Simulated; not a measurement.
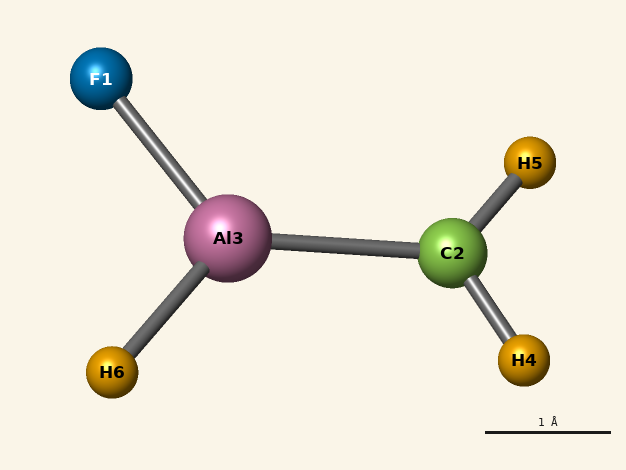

The atoms are numbered. Charge −1, singlet. Computed geometry: PBE0-D4/def2-TZVPD optimisation. No frequency run is at hand to confirm it as a minimum.

Give these bond angles: Al3–C2–H4, Al3–C2–H5, H4–C2–H5, F1–Al3–C2, F1–Al3–H6, C2–Al3–H6.

```
    angle  degrees
Al3–C2–H4    120.8
Al3–C2–H5    126.9
 H4–C2–H5    112.3
F1–Al3–C2    125.7
F1–Al3–H6    107.3
C2–Al3–H6    127.0
```

Time and hardware: the PBE0-D4/def2-TZVPD run behind this (6 atoms in its input) took 19 s (wall time) on 2 threads of Arm Neoverse V2. The host was shared, and the program was a development build.
